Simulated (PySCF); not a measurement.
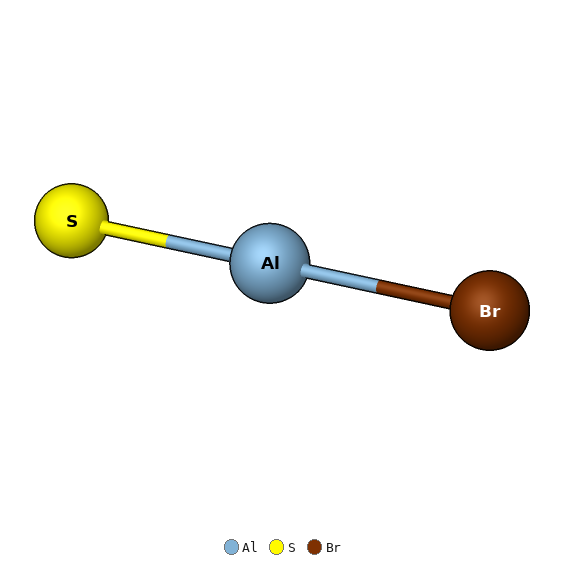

Rendered structure (ball-and-stick style). Every bond is drawn as one stick, whatever its order.

The geometry was computed by an optimisation with PBE0/def2-TZVP.

Question: What is the molecular formula?

Answer: AlSBr, 3 atoms: 1 aluminium, 1 sulfur and 1 bromine.

Question: Count the bonded pairs by element.

Answer: 1 Al–S, 1 Al–Br. Sticks follow a distance rule.

Question: What is the point group of this geometry?

Answer: C∞v.

Run time: the calculation behind this (3 atoms in its input) took 18 s of wall time on 4 threads (processor not recorded).
